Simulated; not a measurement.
## Geometry relaxation of SiH$_{5}$O$_{2}$F

- system: SiH$_{5}$O$_{2}$F
- method: RKS B3LYP-D4/def2-SVP

The input holds or restrains some coordinates. It belongs to a series of runs on one base structure; here: pulled along the bonds that form and break, towards end B. Figures and captions count atoms from 1; the log counts them from 0 in places.

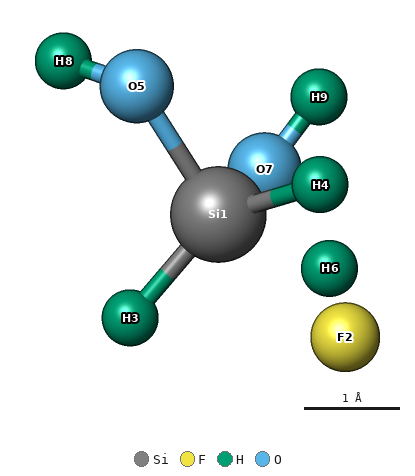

**Figure 1.** The starting structure (ball-and-stick view, seen at a tilt; atoms are numbered from 1 in the order of the input).

## Input
```yaml
crystal:
  periodic: [false, false, false]
  atoms:
    - { symbol: Si, position_ang: [-0.5304, -0.2508, 0.3454] }
    - { symbol: F, position_ang: [0.9361, -1.616, 0.3922] }
    - { symbol: H, position_ang: [-1.1894, -1.2191, -0.5013] }
    - { symbol: H, position_ang: [-0.2233, -0.1164, 1.7472] }
    - { symbol: O, position_ang: [-1.3512, 1.1552, 0.2437] }
    - { symbol: H, position_ang: [1.4056, -0.8116, -0.369] }
    - { symbol: O, position_ang: [1.0567, 0.3115, -0.8507] }
    - { symbol: H, position_ang: [-1.6563, 1.5361, -0.5768] }
    - { symbol: H, position_ang: [1.552, 1.011, -0.4308] }
basis:
  gaussian: { orbitals: def2-SVP }
hamiltonian:
  xc: b3lyp
  dispersion: d4
relax:
  f_tol: 0.15
  max_steps: 25
  restrain:
    - { distance: [0, 6], at: 1.77, k: 30.0 }
    - { distance: [5, 1], at: 0.88, k: 30.0 }
    - { distance: [0, 1], at: 2.98, k: 30.0 }
    - { distance: [5, 6], at: 2.27, k: 30.0 }
```

Launched with:
```bash
dft run input.yaml --threads 2 --pin off --max-ram 3072MiB --backend cpu --events-out ev --progress --plain --runs-dir out
```

## Output
```
The last accepted step is kept in [file] (removed where the run ends without a failure and the disk answers)
Engine: dft, aarch64-unknown-linux-gnu
Functional definition: B3LYP
  parameter a0 = 0.2
  parameter ax = 0.72
  parameter ac = 0.81
  exchange = (1 - a0 - ax)*slater_x + ax*b88_x + a0*exact_x
  correlation = (1 - ac)*vwn_rpa_c + ac*lyp_c
866 factors; integrals over basis functions are off by at most 5.3e-4 eV
mean field evaluation 1: about -14755.8443 eV, gradient 6.9e1 eV
mean field evaluation 2: about -14742.6443 eV, gradient 1.1e2 eV
mean field evaluation 4: about -14763.7695 eV, gradient 5.3e0 eV
mean field evaluation 8: about -14763.8156 eV, gradient 8.7e-2 eV
mean field -14763.81564720 eV, -542.5602177611 hartree, gradient 6.2e-5 eV, S^2 0.000000; 0 other end points of the search recorded, 0 dependent functions left out
the calculation of the forces begins
reference -14763.81585429 eV, -542.5602253713 hartree; 22, 22 occupied and 63, 63 virtual orbitals, 866 factors
relax step   1: F+E_penalty+E_count = -14764.02815924 eV  Δ(F+E_penalty+E_count) = +0.000e0 eV  max|allowed force component| = 2.447e0 eV/Å  E_restraint = 32.13063563 eV  max|allowed force component, restraints' pulls added| = 3.220e1 eV/Å  Δτ_max = 0.0000 Å  (24 SCF iters, accepted)
  distance Si 0 - O 6 = 2.0654 Å
  distance H 5 - F 1 = 1.2029 Å
  distance Si 0 - F 1 = 2.0041 Å
  distance H 5 - O 6 = 1.2709 Å
these checks for a lower state are left out or cut short: starts, cluster_reference, orbital_swaps, neighbouring_geometries, increment
866 factors; integrals over basis functions are off by at most 6.2e-4 eV
mean field evaluation 16: about -14763.8467 eV, gradient 1.0e0 eV
mean field -14763.85654984 eV, -542.5617209053 hartree, gradient 5.0e-5 eV, S^2 0.000000; 0 other end points of the search recorded, 0 dependent functions left out
[... from here on the field's lines of each further geometry are left out, up to the last ...]
relax step   2: F+E_penalty+E_count = -14764.06868777 eV  Δ(F+E_penalty+E_count) = -4.053e-2 eV  max|allowed force component| = 3.559e0 eV/Å  E_restraint = 15.73737977 eV  max|allowed force component, restraints' pulls added| = 2.351e1 eV/Å  Δτ_max = 0.1949 Å  (28 SCF iters, accepted)
relax step   3: F+E_penalty+E_count = -14764.13369518 eV  Δ(F+E_penalty+E_count) = -6.501e-2 eV  max|allowed force component| = 5.205e0 eV/Å  E_restraint = 5.23198765 eV  max|allowed force component, restraints' pulls added| = 9.963e0 eV/Å  Δτ_max = 0.1947 Å  (29 SCF iters, accepted)
relax step   4: F+E_penalty+E_count = -14764.44016530 eV  Δ(F+E_penalty+E_count) = -3.065e-1 eV  max|allowed force component| = 3.840e0 eV/Å  E_restraint = 0.70813707 eV  max|allowed force component, restraints' pulls added| = 5.311e0 eV/Å  Δτ_max = 0.1935 Å  (28 SCF iters, accepted)
relax step   5: F+E_penalty+E_count = -14764.93056708 eV  Δ(F+E_penalty+E_count) = -4.904e-1 eV  max|allowed force component| = 1.638e0 eV/Å  E_restraint = 0.03377171 eV  max|allowed force component, restraints' pulls added| = 7.848e-1 eV/Å  Δτ_max = 0.1945 Å  (28 SCF iters, accepted)
relax step   6: F+E_penalty+E_count = -14765.02367521 eV  Δ(F+E_penalty+E_count) = -9.311e-2 eV  max|allowed force component| = 8.671e-1 eV/Å  E_restraint = 0.04213868 eV  max|allowed force component, restraints' pulls added| = 4.058e-1 eV/Å  Δτ_max = 0.2000 Å  (28 SCF iters, accepted)
relax step   7: F+E_penalty+E_count = -14765.03272753 eV  Δ(F+E_penalty+E_count) = -9.052e-3 eV  max|allowed force component| = 1.144e0 eV/Å  E_restraint = 0.03866830 eV  max|allowed force component, restraints' pulls added| = 3.730e-1 eV/Å  Δτ_max = 0.2000 Å  (27 SCF iters, accepted)
relax step   8: F+E_penalty+E_count = -14765.05669581 eV  Δ(F+E_penalty+E_count) = -2.397e-2 eV  max|allowed force component| = 8.354e-1 eV/Å  E_restraint = 0.04242029 eV  max|allowed force component, restraints' pulls added| = 2.074e-1 eV/Å  Δτ_max = 0.1997 Å  (28 SCF iters, accepted)
the calculation of the forces begins
reference -14764.85914971 eV, -542.5985657708 hartree; 22, 22 occupied and 63, 63 virtual orbitals, 866 factors
relax step   9: F+E_penalty+E_count = -14765.06073269 eV  Δ(F+E_penalty+E_count) = -4.037e-3 eV  max|allowed force component| = 9.129e-1 eV/Å  E_restraint = 0.03994189 eV  max|allowed force component, restraints' pulls added| = 3.187e-2 eV/Å  Δτ_max = 0.0835 Å  (24 SCF iters, accepted)
```

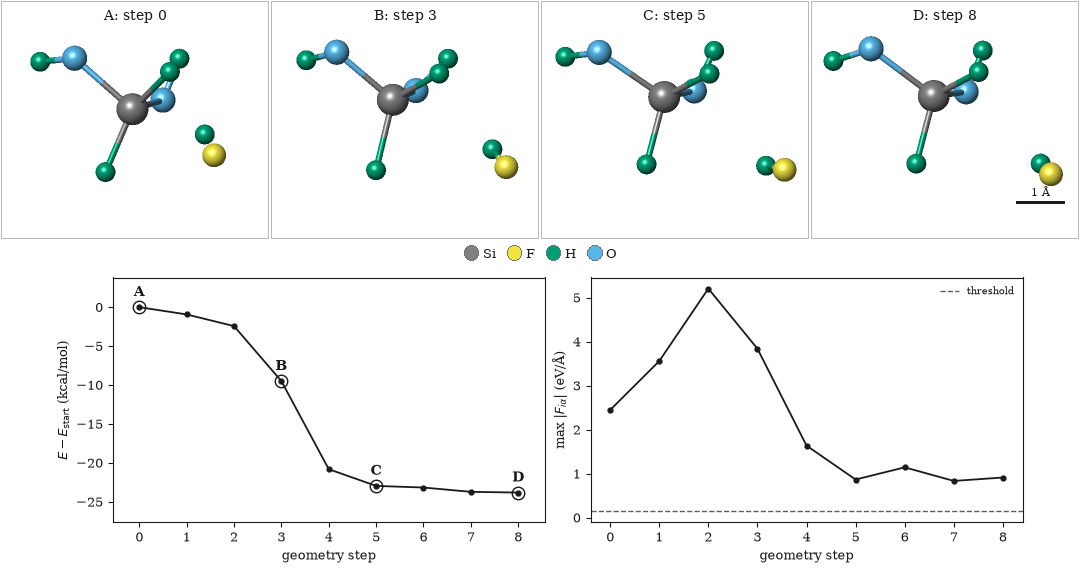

**Figure 2.** Frames of the restrained relaxation (ball-and-stick view, seen at a tilt) above the curves, on which the letters mark them (the first geometry is step 0 here and step 1 in the log).

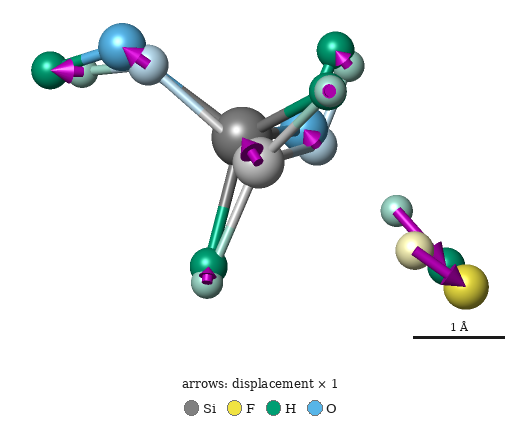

**Figure 3.** Start (faint) and end (solid) with the displacements as pink arrows, at true length (ball-and-stick view, seen at a tilt). The two geometries are laid on each other by the best rigid fit. H6 moves most after the best rigid fit: 0.84 Å. By element the largest moves are H 0.84 Å, F 0.70 Å, Si 0.40 Å, O 0.35 Å. Among the contacts that change: Si1–O7 2.065 → 1.732 Å, F2–H6 1.203 → 0.913 Å, Si1–H4 1.441 → 1.479 Å, Si1–H3 1.445 → 1.481 Å. New bonds form: F2–H6 (1.20 → 0.91 Å). Among the angles that change: H3–Si1–H4 136.8° → 115.4°, O5–Si1–O7 96.7° → 111.0°, H4–Si1–O5 95.0° → 104.4°. The energy falls by 23.8 kcal/mol in 8 geometry steps. Largest force component: 2.4 eV/Å at the start, 0.91 eV/Å at the end. (Atoms are counted from 1 in the order of the input.)

```
  distance Si 0 - O 6 = 1.7315 Å
  distance H 5 - F 1 = 0.9127 Å
  distance Si 0 - F 1 = 2.9830 Å
  distance H 5 - O 6 = 2.2599 Å
866 factors; integrals over basis functions are off by at most 6.0e-4 eV
mean field -14764.85892966 eV, -542.5985576840 hartree, gradient 7.7e-5 eV, S^2 0.000000; 1 other end points of the search recorded, 0 dependent functions left out
the calculation of the forces begins
reference -14764.85914971 eV, -542.5985657708 hartree; 22, 22 occupied and 63, 63 virtual orbitals, 866 factors
Total energy: -14765.06095274 eV, -542.6059818955 hartree
Atom 0 at    -0.527648     0.129654     0.213173 Å, force     0.912880     0.279974    -0.595301 eV/Å
Atom 1 at     1.403909    -2.136520     0.391787 Å, force    -0.292546    -0.686486     0.743272 eV/Å
Atom 2 at    -1.106423    -1.049062    -0.472145 Å, force    -0.014399     0.006911     0.005521 eV/Å
Atom 3 at    -0.191188    -0.066487     1.639547 Å, force    -0.019241     0.018683     0.001025 eV/Å
Atom 4 at    -1.571689     1.425275     0.207891 Å, force    -0.007554    -0.026156    -0.024706 eV/Å
Atom 5 at     1.700573    -1.591464    -0.277533 Å, force     0.242319     0.892939    -0.804708 eV/Å
Atom 6 at     0.891368     0.472092    -0.718119 Å, force    -0.838728    -0.490584     0.654596 eV/Å
Atom 7 at    -2.026109     1.621947    -0.620653 Å, force     0.020953     0.002711     0.016521 eV/Å
Atom 8 at     1.427007     1.194464    -0.364049 Å, force    -0.003685     0.002008     0.003778 eV/Å
Dipole moment:     0.043270     0.364715    -0.294069 e Å
```

## Trajectory as extended XYZ (Å, eV, eV/Å), 9 frames, from step=1 to step=9
```
9
Properties=species:S:1:pos:R:3:forces:R:3 step=1 energy=-14764.02816
Si   -0.5304   -0.2508    0.3454    2.4472   0.2106  -1.1848
F     0.9361   -1.6160    0.3922    0.3818   0.4634  -0.6441
H    -1.1894   -1.2191   -0.5013   -0.5132  -0.4688  -0.1608
H    -0.2233   -0.1164    1.7472   -0.0489  -0.3231   0.7450
O    -1.3512    1.1552    0.2437   -0.5793   1.0202   0.2712
H     1.4056   -0.8116   -0.3690   -0.7510   0.7703   0.1065
O     1.0567    0.3115   -0.8507   -1.1597  -2.3092   1.0311
H    -1.6563    1.5361   -0.5768   -0.1673   0.0269  -0.4829
H     1.5520    1.0110   -0.4308    0.3906   0.6097   0.3187
9
Properties=species:S:1:pos:R:3:forces:R:3 step=2 energy=-14764.06869
Si   -0.5628   -0.1526    0.3053    3.5589  -0.5846  -1.1457
F     1.0930   -1.7305    0.3757    0.9355   1.5291  -1.5246
H    -1.1942   -1.2140   -0.5008   -0.0213  -0.1002   0.1706
H    -0.2275   -0.1166    1.7442   -0.0134  -0.5046  -0.0790
O    -1.3787    1.2013    0.2425   -1.6779   2.0993   0.7079
H     1.4362   -0.9725   -0.2939   -0.9636  -1.0529   1.0463
O     0.9474    0.4108   -0.8568   -1.3741  -2.1827   1.5501
H    -1.6661    1.5483   -0.5873   -0.3825   0.4444  -0.9533
H     1.5525    1.0258   -0.4289   -0.0616   0.3523   0.2278
9
Properties=species:S:1:pos:R:3:forces:R:3 step=3 energy=-14764.13370
Si   -0.5933   -0.0420    0.2606    5.2048  -3.2796  -0.6965
F     1.2302   -1.8201    0.3549   -0.0565  -0.9605   0.6843
H    -1.1888   -1.2098   -0.4949    0.2206   0.4570   0.3765
H    -0.2273   -0.1240    1.7339   -0.0862  -0.3875  -0.7584
O    -1.4157    1.2454    0.2498   -3.4382   4.1803   0.6578
H     1.4878   -1.1450   -0.2199    0.2533   0.9929  -1.0076
O     0.8341    0.5084   -0.8578   -0.8485  -1.5213   1.8364
H    -1.6748    1.5610   -0.6011   -0.4841   0.7196  -0.9673
H     1.5476    1.0261   -0.4257   -0.7653  -0.2008  -0.1251
9
Properties=species:S:1:pos:R:3:forces:R:3 step=4 energy=-14764.44016
Si   -0.5944    0.0425    0.2316    3.8403  -2.7245  -0.3602
F     1.3672   -1.9565    0.3649   -0.4391  -1.8559   1.5300
H    -1.1735   -1.1868   -0.4791    0.2924   0.7432   0.3895
H    -0.2279   -0.1347    1.7055   -0.0371  -0.1439  -0.8676
O    -1.4913    1.3148    0.2555   -2.7645   2.8192   0.4825
H     1.5668   -1.2824   -0.1871    0.5240   1.9614  -1.7946
O     0.7370    0.5860   -0.8382   -0.2327  -1.3534   1.4212
H    -1.7011    1.6033   -0.6259   -0.4375   0.6760  -0.6715
H     1.5169    1.0136   -0.4271   -0.7459  -0.1220  -0.1292
9
Properties=species:S:1:pos:R:3:forces:R:3 step=5 energy=-14764.93057
Si   -0.5954    0.0968    0.2429    1.6381  -0.5029  -0.6678
F     1.4585   -2.0511    0.3891   -0.1782  -0.6884   0.7289
H    -1.1389   -1.1124   -0.4361   -0.0379   0.1545   0.0688
H    -0.2186   -0.1315    1.6563    0.0373   0.0337  -0.0384
O    -1.6088    1.3731    0.2445   -0.7579   0.6574  -0.0569
H     1.6735   -1.4334   -0.2475    0.1181   0.8609  -0.8842
O     0.7260    0.5485   -0.7895   -0.1663  -0.7951   0.8960
H    -1.7620    1.6676   -0.6616   -0.2523   0.2808  -0.0201
H     1.4655    1.0425   -0.3981   -0.4008  -0.0010  -0.0263
9
Properties=species:S:1:pos:R:3:forces:R:3 step=6 energy=-14765.02368
Si   -0.5384    0.1009    0.2324    0.4897   0.5908  -0.7170
F     1.5107   -2.0596    0.4269   -0.1230  -0.5701   0.7975
H    -1.1474   -1.0910   -0.4067    0.2133  -0.0533  -0.0718
H    -0.1920   -0.1059    1.6587   -0.0661   0.1317  -0.0583
O    -1.6323    1.3630    0.1842    0.0919   0.1514  -0.1544
H     1.6211   -1.5956   -0.3522    0.1127   0.7736  -0.8671
O     0.8518    0.4938   -0.7215   -0.8065  -0.6296   0.6451
H    -1.9101    1.7268   -0.6755    0.1814  -0.3191   0.4058
H     1.4364    1.1676   -0.3464   -0.0934  -0.0754   0.0201
9
Properties=species:S:1:pos:R:3:forces:R:3 step=7 energy=-14765.03273
Si   -0.5460    0.1457    0.2730    1.1442  -0.0680  -0.7416
F     1.3905   -2.1242    0.2807   -0.2599  -0.7755   0.9087
H    -1.0136   -1.1280   -0.3481   -0.1338   0.2692   0.0882
H    -0.2498    0.0593    1.7147   -0.0119  -0.0292   0.1095
O    -1.6184    1.4090    0.1624    0.0297  -0.0665   0.1388
H     1.6828   -1.6457   -0.4374    0.2152   0.9098  -0.8436
O     0.8897    0.4649   -0.6390   -0.8756  -0.2975   0.5552
H    -1.9566    1.6236   -0.7106   -0.1110   0.0521  -0.2126
H     1.4211    1.1952   -0.2959    0.0031   0.0056  -0.0025
9
Properties=species:S:1:pos:R:3:forces:R:3 step=8 energy=-14765.05670
Si   -0.5371    0.1321    0.2148    0.8336   0.2290  -0.5779
F     1.3915   -2.1376    0.3509   -0.2573  -0.6458   0.6387
H    -1.1062   -1.0699   -0.4415   -0.0019   0.0594   0.0002
H    -0.1806   -0.0433    1.6438   -0.0282   0.0364  -0.0721
O    -1.6027    1.4086    0.2033   -0.0525   0.0511  -0.1060
H     1.7233   -1.5504   -0.2667    0.1896   0.8354  -0.7114
O     0.8648    0.4877   -0.7356   -0.6426  -0.4759   0.7410
H    -2.0207    1.6434   -0.6376    0.0857  -0.0744   0.1385
H     1.4675    1.1292   -0.3314   -0.1263  -0.0152  -0.0510
9
Properties=species:S:1:pos:R:3:forces:R:3 step=9 energy=-14765.06073
Si   -0.5276    0.1297    0.2132    0.9129   0.2800  -0.5953
F     1.4039   -2.1365    0.3918   -0.2925  -0.6865   0.7433
H    -1.1064   -1.0491   -0.4721   -0.0144   0.0069   0.0055
H    -0.1912   -0.0665    1.6395   -0.0192   0.0187   0.0010
O    -1.5717    1.4253    0.2079   -0.0076  -0.0262  -0.0247
H     1.7006   -1.5915   -0.2775    0.2423   0.8929  -0.8047
O     0.8914    0.4721   -0.7181   -0.8387  -0.4906   0.6546
H    -2.0261    1.6219   -0.6207    0.0210   0.0027   0.0165
H     1.4270    1.1945   -0.3640   -0.0037   0.0020   0.0038
```

## Results in brief

```csv
quantity,value
outcome,converged under the restraints of the input
total energy,−14765.0610 eV
mean-field energy,−14764.8591 eV
"largest force (length of the vector) at the end, held atoms and coordinates included",1.226 eV/Å
hardware,"2 threads of Arm Neoverse V1, 24 GiB of memory available, shared host"
wall time,17 s (CPU time 31 s)
peak memory,0.16 GiB
```
